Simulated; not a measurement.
**Rb atom: energies up the ladder**

Aim: energies up the ladder, for Rb atom, with the cost of each level. Spin multiplicity 2.

Computed with an electronic-structure code (the levels named in each step, unless a step's input says otherwise).

## (1) The starting structure

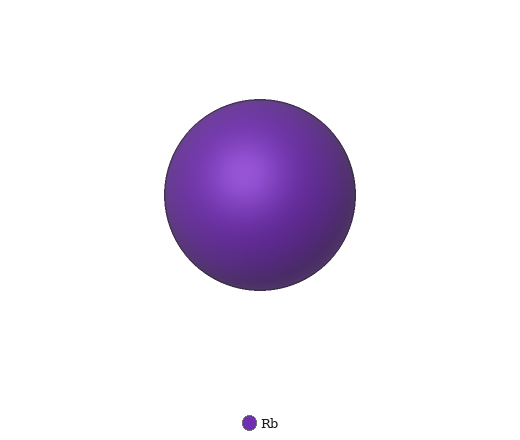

The starting structure, seen from a chosen angle (rubidium purple).

As a file:

```xyz
1

Rb    0.0000    0.0000    0.0000
```

## (2) Single point, PBE0/def2-TZVPP

File input.yaml:

```yaml
crystal:
  periodic: [false, false, false]
  atoms:
    - { symbol: Rb, position_ang: [0.0, 0.0, 0.0] }
magnetization:
  spin_polarized: true
  initial_magnetization: 1
basis:
  gaussian: { orbitals: def2-TZVPP }
hamiltonian:
  xc: pbe0
```

Launch:

```bash
dft run input.yaml --threads 1 --pin off --max-ram 2560MiB --backend cpu --events-out ev --progress --plain --runs-dir out
```

Output:

```text
Warning: RAYON_NUM_THREADS=1 ignored (pool sized by the plan → 1); use --threads N
Engine: dft, x86_64-unknown-linux-gnu
Functional definition: PBE0
  parameter a = 0.25
  parameter kappa = 0.804
  parameter beta = 0.06672455060314922
  exchange = (1 - a)*pbe_x(kappa = kappa, mu = beta*pi^2/3) + a*exact_x
  correlation = pbe_c(beta = beta)
243 factors; their error is unknown
mean field evaluation 1: about -655.2443 eV, gradient 7.4e-1 eV
mean field evaluation 2: about -655.2542 eV, gradient 2.3e-1 eV
mean field evaluation 4: about -655.2986 eV, gradient 1.3e-1 eV
mean field evaluation 8: about -655.2987 eV, gradient 1.9e-5 eV
mean field -655.29871698 eV, -24.0817836718 hartree, gradient 1.9e-5 eV, S^2 0.750139; 2 other end points of the search recorded, 0 dependent functions left out
reference -655.29874633 eV, -24.0817847500 hartree; 5, 4 occupied and 35, 36 virtual orbitals, 243 factors
Total energy: -655.29874633 eV, -24.0817847500 hartree
```

Run time: 0.93 s. Hardware: 1 thread of Intel Xeon 6975P-C (Granite Rapids), shared host; peak memory 0.12 GiB.

## (3) Single point, PBE/def2-TZVPP

Edit input.yaml of step 2 so:

```diff
@@ -10,2 +10,2 @@
 hamiltonian:
-  xc: pbe0
+  xc: pbe
```

Launch:

```bash
dft run input.yaml --threads 1 --pin off --max-ram 2560MiB --backend cpu --events-out ev --progress --plain --runs-dir out
```

Output:

```text
Warning: RAYON_NUM_THREADS=1 ignored (pool sized by the plan → 1); use --threads N
[... 1 set-up line as earlier in the session ...]
Functional definition: PBE
[... 2 set-up lines as earlier in the session ...]
  exchange = pbe_x(kappa = kappa, mu = beta*pi^2/3)
[... 1 set-up line as earlier in the session ...]
243 factors; their error is unknown
mean field evaluation 1: about -655.3031 eV, gradient 1.0e0 eV
mean field evaluation 2: about -655.3087 eV, gradient 6.0e-1 eV
mean field evaluation 4: about -655.3104 eV, gradient 6.9e-3 eV
mean field evaluation 8: about -655.3104 eV, gradient 4.7e-5 eV
mean field -655.31035234 eV, -24.0822112632 hartree, gradient 4.7e-5 eV, S^2 0.750110; 0 other end points of the search recorded, 0 dependent functions left out
reference -655.31039147 eV, -24.0822127014 hartree; 5, 4 occupied and 35, 36 virtual orbitals, 243 factors
Total energy: -655.31039147 eV, -24.0822127014 hartree
```

It took 0.65 s on 1 thread of Intel Xeon 6975P-C (Granite Rapids), shared host; peak memory 0.12 GiB.

## (4) Single point, r2SCAN/def2-TZVPP

Edit input.yaml of step 3 so:

```diff
@@ -10,2 +10,2 @@
 hamiltonian:
-  xc: pbe
+  xc: r2scan
```

Launch:

```bash
dft run input.yaml --threads 1 --pin off --max-ram 2560MiB --backend cpu --events-out ev --progress --plain --runs-dir out
```

Output:

```text
Warning: RAYON_NUM_THREADS=1 ignored (pool sized by the plan → 1); use --threads N
[... 1 set-up line as earlier in the session ...]
Functional definition: r2SCAN
  parameter k0 = 0.174
  parameter k1 = 0.065
  parameter a1 = 4.9479
  exchange = r2scan_x(k0 = k0, k1 = k1, a1 = a1)
  correlation = r2scan_c
243 factors; their error is unknown
mean field evaluation 1: about -655.6747 eV, gradient 9.9e-1 eV
mean field evaluation 2: about -655.6824 eV, gradient 4.2e-1 eV
mean field evaluation 4: about -655.6831 eV, gradient 2.7e-2 eV
mean field evaluation 8: about -655.6831 eV, gradient 1.6e-5 eV
mean field evaluation 16: about -655.6831 eV, gradient 1.6e-5 eV
mean field -655.68310309 eV, -24.0959096005 hartree, gradient 1.6e-5 eV, S^2 0.750311; 0 other end points of the search recorded, 0 dependent functions left out
reference -655.68314427 eV, -24.0959111139 hartree; 5, 4 occupied and 35, 36 virtual orbitals, 243 factors
Total energy: -655.68314427 eV, -24.0959111139 hartree
```

Run time: 1.2 s. Hardware: 1 thread of Intel Xeon 6975P-C (Granite Rapids), shared host; peak memory 0.17 GiB.

## (5) Single point, B3LYP/def2-TZVPP

Edit input.yaml of step 4 so:

```diff
@@ -10,2 +10,2 @@
 hamiltonian:
-  xc: r2scan
+  xc: { name: B3LYP }
```

Launch:

```bash
dft run input.yaml --threads 1 --pin off --max-ram 2560MiB --backend cpu --events-out ev --progress --plain --runs-dir out
```

Output:

```text
Warning: RAYON_NUM_THREADS=1 ignored (pool sized by the plan → 1); use --threads N
[... 1 set-up line as earlier in the session ...]
Functional definition: B3LYP
  parameter a0 = 0.2
  parameter ax = 0.72
  parameter ac = 0.81
  exchange = (1 - a0 - ax)*slater_x + ax*b88_x + a0*exact_x
  correlation = (1 - ac)*vwn_rpa_c + ac*lyp_c
243 factors; their error is unknown
mean field evaluation 1: about -655.7126 eV, gradient 7.7e-1 eV
mean field evaluation 2: about -655.7198 eV, gradient 3.0e-1 eV
mean field evaluation 4: about -655.7554 eV, gradient 1.0e-1 eV
mean field evaluation 8: about -655.7555 eV, gradient 5.4e-5 eV
mean field -655.75547158 eV, -24.0985690934 hartree, gradient 5.8e-6 eV, S^2 0.750046; 0 other end points of the search recorded, 0 dependent functions left out
reference -655.75562688 eV, -24.0985748008 hartree; 5, 4 occupied and 35, 36 virtual orbitals, 243 factors
Total energy: -655.75562688 eV, -24.0985748008 hartree
```

It took 0.71 s on 1 thread of Intel Xeon 6975P-C (Granite Rapids), shared host; peak memory 0.12 GiB.

## (6) Single point, wB97M-V/def2-TZVPP

Edit input.yaml of step 5 so:

```diff
@@ -10,2 +10,2 @@
 hamiltonian:
-  xc: { name: B3LYP }
+  xc: { name: wB97M-V }
```

Launch:

```bash
dft run input.yaml --threads 1 --pin off --max-ram 2560MiB --backend cpu --events-out ev --progress --plain --runs-dir out
```

Output, cut to the lines that bear on the results:

```text
Warning: RAYON_NUM_THREADS=1 ignored (pool sized by the plan → 1); use --threads N
[...]
Functional definition: wB97M-V
[...]
  gx(w, u) = 1 - cx + cx01*u + cx10*w
  gss(w, u) = css00 + css04*u^4 + css10*w + css20*w^2 + css43*w^4*u^3
  gos(w, u) = cos00 + cos10*w + (cos20 + cos21*u)*w^2 + (cos60 + cos61*u)*w^6
[...]
      + integral(e_c_pw_mod_opposite_spin*gos(b97_w_opposite, b97_u_opposite)) + vv10(b, c)
243 factors; their error is unknown
110 factors; integrals over basis functions are off by at most 1.7e-5 eV
[...]
mean field -653.64519625 eV, -24.0210179056 hartree, gradient 6.4e-5 eV, S^2 0.750067; 0 other end points of the search recorded, 0 dependent functions left out
reference -653.64522451 eV, -24.0210189441 hartree; 5, 4 occupied and 35, 36 virtual orbitals, 243 factors
Total energy: -653.64522451 eV, -24.0210189441 hartree
```

Run time: 2.7 s. Hardware: 1 thread of Intel Xeon 6975P-C (Granite Rapids), shared host; peak memory 0.29 GiB.

## (7) Single point, B2PLYP/def2-TZVPP

Edit input.yaml of step 6 so:

```diff
@@ -10,2 +10,2 @@
 hamiltonian:
-  xc: { name: wB97M-V }
+  xc: { name: B2PLYP }
```

Launch:

```bash
dft run input.yaml --threads 1 --pin off --max-ram 2560MiB --backend cpu --events-out ev --progress --plain --runs-dir out
```

Output:

```text
Warning: RAYON_NUM_THREADS=1 ignored (pool sized by the plan → 1); use --threads N
[... 1 set-up line as earlier in the session ...]
Functional definition: B2PLYP
  parameter a = 0.53
  parameter c = 0.27
  exchange = (1 - a)*b88_x + a*exact_x
  correlation = (1 - c)*lyp_c + c*(mp2_os + mp2_ss)
250 factors; integrals over basis functions are off by at most 1.6e-4 eV
mean field evaluation 1: about -652.4588 eV, gradient 5.9e-1 eV
mean field evaluation 2: about -652.4582 eV, gradient 5.8e-1 eV
mean field evaluation 4: about -652.4759 eV, gradient 6.2e-2 eV
mean field evaluation 8: about -652.4759 eV, gradient 4.1e-4 eV
mean field evaluation 16: about -651.6467 eV, gradient 3.2e0 eV
mean field -652.47587556 eV, -23.9780461628 hartree, gradient 2.4e-6 eV, S^2 0.750106; 2 other end points of the search recorded, 0 dependent functions left out
reference -652.47597234 eV, -23.9780497195 hartree; 5, 4 occupied and 35, 36 virtual orbitals, 250 factors
second order -3.05203892 eV of doubles, -0.00000000 eV of singles
Total energy: -653.30002285 eV, -24.0083330171 hartree
```

It took 0.88 s on 1 thread of Intel Xeon 6975P-C (Granite Rapids), shared host; peak memory 0.12 GiB.

## (8) Single point, LDA/def2-TZVPP

Edit input.yaml of step 7 so:

```diff
@@ -10,2 +10,2 @@
 hamiltonian:
-  xc: { name: B2PLYP }
+  xc: lda
```

Launch:

```bash
dft run input.yaml --threads 1 --pin off --max-ram 2560MiB --backend cpu --events-out ev --progress --plain --runs-dir out
```

Output:

```text
Warning: RAYON_NUM_THREADS=1 ignored (pool sized by the plan → 1); use --threads N
[... 1 set-up line as earlier in the session ...]
Functional definition: SPW92
  exchange = slater_x
  correlation = pw_c
243 factors; their error is unknown
mean field evaluation 1: about -652.7641 eV, gradient 3.6e-1 eV
mean field evaluation 2: about -652.7655 eV, gradient 1.6e-1 eV
mean field evaluation 4: about -652.7650 eV, gradient 3.3e-2 eV
mean field evaluation 8: about -652.7650 eV, gradient 6.7e-6 eV
mean field evaluation 16: about -652.7650 eV, gradient 6.7e-6 eV
mean field -652.76504968 eV, -23.9886731156 hartree, gradient 6.7e-6 eV, S^2 0.750124; 0 other end points of the search recorded, 0 dependent functions left out
reference -652.76507959 eV, -23.9886742147 hartree; 5, 4 occupied and 35, 36 virtual orbitals, 243 factors
Total energy: -652.76507959 eV, -23.9886742147 hartree
```

Wall time 0.32 s (1 thread of Intel Xeon 6975P-C (Granite Rapids), shared host); peak memory 0.11 GiB.

## (9) Single point, PBE0/def2-SVP

Edit input.yaml of step 8 so:

```diff
@@ -8,4 +8,4 @@
 basis:
-  gaussian: { orbitals: def2-TZVPP }
+  gaussian: { orbitals: def2-SVP }
 hamiltonian:
-  xc: lda
+  xc: pbe0
```

Launch:

```bash
dft run input.yaml --threads 1 --pin off --max-ram 2560MiB --backend cpu --events-out ev --progress --plain --runs-dir out
```

Output, cut to the lines that bear on the results:

```text
Warning: RAYON_NUM_THREADS=1 ignored (pool sized by the plan → 1); use --threads N
[... 7 set-up lines as earlier in the session ...]
204 factors; their error is unknown
mean field evaluation 1: about -655.2798 eV, gradient 7.3e-1 eV
mean field evaluation 2: about -655.2893 eV, gradient 2.1e-1 eV
mean field evaluation 4: about -655.2912 eV, gradient 5.0e-2 eV
mean field evaluation 8: about -655.2913 eV, gradient 6.5e-6 eV
mean field -655.29125774 eV, -24.0815095497 hartree, gradient 6.6e-6 eV, S^2 0.750126; 1 other end points of the search recorded, 0 dependent functions left out
reference -655.29128754 eV, -24.0815106449 hartree; 5, 4 occupied and 19, 20 virtual orbitals, 204 factors
Total energy: -655.29128754 eV, -24.0815106449 hartree
```

Run time: 0.59 s. Hardware: 1 thread of Intel Xeon 6975P-C (Granite Rapids), shared host; peak memory 0.11 GiB.

## (10) Single point, PBE/def2-SVP

Edit input.yaml of step 9 so:

```diff
@@ -10,2 +10,2 @@
 hamiltonian:
-  xc: pbe0
+  xc: pbe
```

Launch:

```bash
dft run input.yaml --threads 1 --pin off --max-ram 2560MiB --backend cpu --events-out ev --progress --plain --runs-dir out
```

Output, cut to the lines that bear on the results:

```text
Warning: RAYON_NUM_THREADS=1 ignored (pool sized by the plan → 1); use --threads N
[... 6 set-up lines as earlier in the session ...]
204 factors; their error is unknown
mean field evaluation 1: about -655.2983 eV, gradient 9.9e-1 eV
mean field evaluation 2: about -655.3037 eV, gradient 5.5e-1 eV
mean field evaluation 4: about -655.3003 eV, gradient 1.0e-2 eV
mean field evaluation 8: about -655.3003 eV, gradient 3.1e-5 eV
mean field evaluation 16: about -655.1569 eV, gradient 1.7e0 eV
mean field -655.30034581 eV, -24.0818435300 hartree, gradient 3.0e-5 eV, S^2 0.750105; 1 other end points of the search recorded, 0 dependent functions left out
reference -655.30038563 eV, -24.0818449934 hartree; 5, 4 occupied and 19, 20 virtual orbitals, 204 factors
Total energy: -655.30038563 eV, -24.0818449934 hartree
```

Wall time 0.45 s (1 thread of Intel Xeon 6975P-C (Granite Rapids), shared host); peak memory 0.11 GiB.

## (11) Total energies

| level | energy (eV) | CPU time |
| --- | --- | --- |
| PBE0/def2-TZVPP | -655.2987 | 0.9 s |
| PBE/def2-TZVPP | -655.3104 | 0.65 s |
| r2SCAN/def2-TZVPP | -655.6831 | 1.2 s |
| B3LYP/def2-TZVPP | -655.7556 | 0.7 s |
| wB97M-V/def2-TZVPP | -653.6452 | 2.6 s |
| B2PLYP/def2-TZVPP | -653.3000 | 0.86 s |
| LDA/def2-TZVPP | -652.7651 | 0.32 s |
| PBE0/def2-SVP | -655.2913 | 0.57 s |
| PBE/def2-SVP | -655.3004 | 0.43 s |

## (12) Results

| quantity | value |
| --- | --- |
| energy at PBE/def2-SVP | -655.300 eV |

In words: These totals serve in differences with atoms or fragments at the same level; alone they don't rank the methods. Heavy atoms carry effective core potentials in def2 sets, and spin-orbit coupling is left out.
